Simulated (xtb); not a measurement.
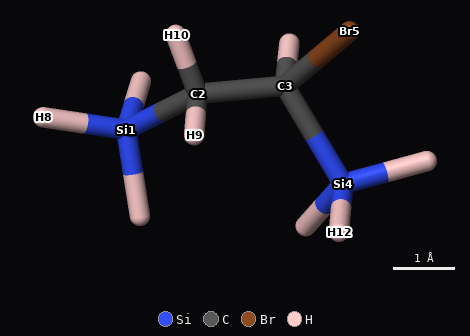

The input geometry (stick view, seen at a tilt; atoms are numbered from 1 in the order of the input).

## C$_{2}$H$_{9}$BrSi$_{2}$: property calculation

C$_{2}$H$_{9}$BrSi$_{2}$, SMILES [SiH3]CC([SiH3])Br, computed with GFN1-xTB (xtb 6.7.1 later snapshot).

The geometry was optimised with GFN2-xTB.

The input (coord)
```
$coord
     -0.659684492846     -2.814123453009      2.449595283569  si
      0.825602446588      0.419008973613      1.872000493577  c
     -0.398788904080      1.874192575881     -0.251843800629  c
      0.201180243228      0.702997015622     -3.613666576338  si
      0.943521356764      5.405901730194     -0.305455330785  br
     -3.409784024752     -2.529946438388      2.562752083911  h
      0.026059323259     -4.556167480995      0.415626363850  h
      0.302016029238     -3.749915829924      4.865345572245  h
      2.843319721634      0.198043297861      1.491371857555  h
      0.682002158377      1.505336933616      3.627159220868  h
     -2.407265418377      2.143818699343      0.121679465165  h
      2.939034349847      0.642015553580     -3.963870621754  h
     -0.987230722027      2.510501156565     -5.327421404239  h
     -0.924359533861     -1.807050606673     -3.888640624732  h
$end
```

Hardware: 1 thread of Arm Neoverse N1, 98 GiB of memory available, shared host.

Launch command:
```bash
xtb -c 0 --esp --gfn 1 -- coord | tee run.log
```

Log
```
* xtb version 6.7.1
   ID    Z sym.   atoms
    1   14 si     1, 4
    2    6 c      2, 3
    3   35 br     5
    4    1 h      6-14

           -------------------------------------------------
          |                Calculation Setup                |
           -------------------------------------------------

          program call               : xtb -c 0 --esp --gfn 1 -- coord
          coordinate file            : coord
          omp threads                :                     1

           -------------------------------------------------
          |                 G F N 1 - x T B                 |
           -------------------------------------------------

      * Hamiltonian:
        H0-scaling (s, p, d)           1.850000    2.250000    2.000000
        zeta-weighting                 0.000000
      * Dispersion:
        s8                             2.400000
        a1                             0.630000
        a2                             5.000000
        s9                             0.000000
      * Repulsion:
        kExp                           1.500000
        rExp                           1.000000
      * Coulomb:
        alpha                          2.000000
        third order                    atomic
        anisotropic                    false
      * Halogen bond correction:
        rad-scale                      1.300000
        damping                        0.440000

          ...................................................
          :                      SETUP                      :
          :.................................................:
          :  # basis functions                  56          :
          :  # atomic orbitals                  53          :
          :  # shells                           31          :
          :  # electrons                        32          :
          :  # halogen bonds                     0          :
          :  max. iterations                   250          :
          :  Hamiltonian                  GFN1-xTB          :
          :  restarted?                      false          :
          :  GBSA solvation                  false          :
          :  PC potential                    false          :
          :  electronic temp.          300.0000000     K    :
          :  accuracy                    1.0000000          :
          :  -> integral cutoff          0.2500000E+02      :
          :  -> integral neglect         0.1000000E-07      :
          :  -> SCF convergence          0.1000000E-05 Eh   :
          :  -> wf. convergence          0.2000000E-04 e    :
          :  Broyden damping             0.4000000          :
          :  net charge                          0          :
          :  unpaired electrons                  0          :
          ...................................................

 iter      E             dE          RMSdq      gap      omega  full diag
   1    -16.7302602 -0.167303E+02  0.663E+00    3.59       0.0  T
   2    -16.7903865 -0.601263E-01  0.371E+00    4.48       1.0  T
   3    -16.7666262  0.237603E-01  0.182E+00    4.12       1.0  T
   4    -16.8046108 -0.379846E-01  0.308E-01    4.52       1.0  T
   5    -16.8052979 -0.687088E-03  0.764E-02    4.52       1.0  T
   6    -16.8053517 -0.537975E-04  0.106E-02    4.53       2.5  T
   7    -16.8053528 -0.112447E-05  0.364E-03    4.53       7.3  T
   8    -16.8053528 -0.545128E-07  0.106E-03    4.53      25.3  T
   9    -16.8053528 -0.689671E-08  0.359E-04    4.53      74.5  T
  10    -16.8053528 -0.597456E-09  0.374E-05    4.53     714.4  T
  11    -16.8053528 -0.854072E-11  0.846E-06    4.53    3158.3  T

   *** convergence criteria satisfied after 11 iterations ***

         #    Occupation            Energy/Eh            Energy/eV
      -------------------------------------------------------------
         1        2.0000           -0.7091923             -19.2981
       ...           ...                  ...                  ...
        10        2.0000           -0.4774081             -12.9909
        11        2.0000           -0.4724581             -12.8562
        12        2.0000           -0.4709253             -12.8145
        13        2.0000           -0.4631810             -12.6038
        14        2.0000           -0.4396127             -11.9625
        15        2.0000           -0.4279351             -11.6447
        16        2.0000           -0.4191743             -11.4063 (HOMO)
        17                         -0.2528586              -6.8806 (LUMO)
        18                         -0.2116992              -5.7606
        19                         -0.1991253              -5.4185
        20                         -0.1882342              -5.1221
        21                         -0.1851200              -5.0374
       ...                                ...                  ...
        53                          1.4613363              39.7650
      -------------------------------------------------------------
                  HL-Gap            0.1663157 Eh            4.5257 eV
             Fermi-level           -0.3360165 Eh           -9.1435 eV

 SCC (total)                   0 d,  0 h,  0 min,  0.023 sec
 SCC setup                      ...        0 min,  0.000 sec (  0.682%)
 Dispersion                     ...        0 min,  0.000 sec (  0.243%)
 classical contributions        ...        0 min,  0.000 sec (  0.067%)
 integral evaluation            ...        0 min,  0.005 sec ( 21.352%)
 iterations                     ...        0 min,  0.007 sec ( 32.192%)
 molecular gradient             ...        0 min,  0.010 sec ( 44.316%)
 printout                       ...        0 min,  0.000 sec (  1.077%)

         :::::::::::::::::::::::::::::::::::::::::::::::::::::
         ::                     SUMMARY                     ::
         :::::::::::::::::::::::::::::::::::::::::::::::::::::
         :: total energy             -16.668496136764 Eh    ::
         :: gradient norm              0.029938134535 Eh/a0 ::
         :: HOMO-LUMO gap              4.525681260290 eV    ::
         ::.................................................::
         :: SCC energy               -16.805352846516 Eh    ::
         :: -> electrostatic           0.007991131972 Eh    ::
         :: repulsion energy           0.143350589343 Eh    ::
         :: dispersion energy         -0.006493879592 Eh    ::
         :: halogen bond corr.         0.000000000000 Eh    ::
         :: add. restraining           0.000000000000 Eh    ::
         :: total charge              -0.000000000000 e     ::
         :::::::::::::::::::::::::::::::::::::::::::::::::::::

           -------------------------------------------------
          |                Property Printout                |
           -------------------------------------------------

    * Orbital Energies and Occupations

         #    Occupation            Energy/Eh            Energy/eV
      -------------------------------------------------------------
         1        2.0000           -0.7091923             -19.2981
       ...           ...                  ...                  ...
         4        2.0000           -0.6181055             -16.8195
         5        2.0000           -0.5909625             -16.0809
         6        2.0000           -0.5388804             -14.6637
         7        2.0000           -0.5165872             -14.0571
         8        2.0000           -0.5062634             -13.7761
         9        2.0000           -0.4815945             -13.1049
        10        2.0000           -0.4774081             -12.9909
        11        2.0000           -0.4724581             -12.8562
        12        2.0000           -0.4709253             -12.8145
        13        2.0000           -0.4631810             -12.6038
        14        2.0000           -0.4396127             -11.9625
        15        2.0000           -0.4279351             -11.6447
        16        2.0000           -0.4191743             -11.4063 (HOMO)
        17                         -0.2528586              -6.8806 (LUMO)
        18                         -0.2116992              -5.7606
        19                         -0.1991253              -5.4185
        20                         -0.1882342              -5.1221
        21                         -0.1851200              -5.0374
        22                         -0.1754853              -4.7752
        23                         -0.1640381              -4.4637
        24                         -0.1274609              -3.4684
        25                         -0.1054124              -2.8684
        26                         -0.1020889              -2.7780
        27                         -0.0922928              -2.5114
       ...                                ...                  ...
        53                          1.4613363              39.7650
      -------------------------------------------------------------
                  HL-Gap            0.1663157 Eh            4.5257 eV
             Fermi-level           -0.3360165 Eh           -9.1435 eV

  Mulliken/CM5 charges         n(s)   n(p)   n(d)
     1      0.25271 -0.05115   1.311  1.918  0.518
     2     -0.14398 -0.21047   1.031  3.113  0.000
     3     -0.01938 -0.05227   1.092  2.928  0.000
     4      0.23813 -0.06597   1.305  1.905  0.552
     5     -0.07607 -0.06225   1.957  5.127 -0.008
     6     -0.06805  0.01682   1.068  0.000  0.000
     7     -0.06455  0.02088   1.065  0.000  0.000
     8     -0.06746  0.01752   1.067  0.000  0.000
     9      0.05415  0.11401   0.946  0.000  0.000
    10      0.05413  0.11304   0.946  0.000  0.000
    11      0.04020  0.10225   0.960  0.000  0.000
    12     -0.06663  0.01927   1.067  0.000  0.000
    13     -0.06675  0.01914   1.067  0.000  0.000
    14     -0.06647  0.01918   1.066  0.000  0.000

Wiberg/Mayer (AO) data.
largest (>0.10) Wiberg bond orders for each atom

 ---------------------------------------------------------------------------
     #   Z sym  total        # sym  WBO       # sym  WBO       # sym  WBO
 ---------------------------------------------------------------------------
     1  14      4.063 --     2      1.027     6      0.934     8      0.933
                             7      0.928
     2   6      3.958 --     1      1.027     3      0.980     9      0.924
                            10      0.921
     3   6      3.890 --     4      1.003     2      0.980    11      0.947
                             5      0.857
     4  14      4.124 --     3      1.003    13      0.936    12      0.935
                            14      0.921     5      0.204
     5  35      1.137 --     3      0.857     4      0.204
     6   1      0.990 --     1      0.934
     7   1      0.991 --     1      0.928
     8   1      0.988 --     1      0.933
     9   1      1.003 --     2      0.924
    10   1      1.007 --     2      0.921
    11   1      1.012 --     3      0.947
    12   1      0.990 --     4      0.935
    13   1      0.991 --     4      0.936
    14   1      0.991 --     4      0.921
 ---------------------------------------------------------------------------

Topologies differ in total number of bonds
Writing topology from bond orders to xtbtopo.mol

 dipole moment from electron density (au)
     X       Y       Z
  -0.1555  -0.4401   0.2005  total (Debye):    1.291

 ESP plotting routine
 writing <xtb_esp.dat> and <xtb_esp_profile.dat>
 generated          396  surface points
 computing CAO density maxtrix ...
 computing primitive pair data ...
 number of prim pairs       25184
         396  points read.
 computing ESP ...
maximum/minimum/av ESP value :    0.053813   -0.014596    0.017411

           -------------------------------------------------
          | TOTAL ENERGY              -16.668496136764 Eh   |
          | GRADIENT NORM               0.029938134535 Eh/α |
          | HOMO-LUMO GAP               4.525681260290 eV   |
           -------------------------------------------------

------------------------------------------------------------------------
------------------------------------------------------------------------
 total:
 *  cpu-time:     0 d,  0 h,  0 min,  3.946 sec
 * ratio c/w:     1.000 speedup
 SCF:
 *  cpu-time:     0 d,  0 h,  0 min,  0.023 sec
 * ratio c/w:     0.999 speedup
```

Standard error
```
normal termination of xtb
```

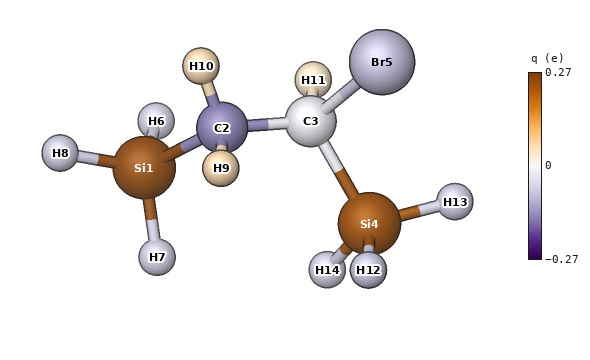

Mulliken charges, as the colour of each atom (ball-and-stick view, seen at a tilt; atoms are numbered from 1 in the order of the input). By element: Si +0.24 to +0.25, C −0.14 to −0.02, Br −0.08 and H −0.07 to +0.05 e.

Summary

| quantity | value |
| --- | --- |
| outcome | converged |
| electrons treated | 32 |
| total energy | −16.668496 hartree |
| dispersion energy | −0.006494 hartree |
| basis functions | 56 |
| HOMO | −11.41 eV |
| LUMO | −6.88 eV |
| dipole moment | 1.29 D |
| wall time | 4 s |
| peak memory | 0.072 GiB |
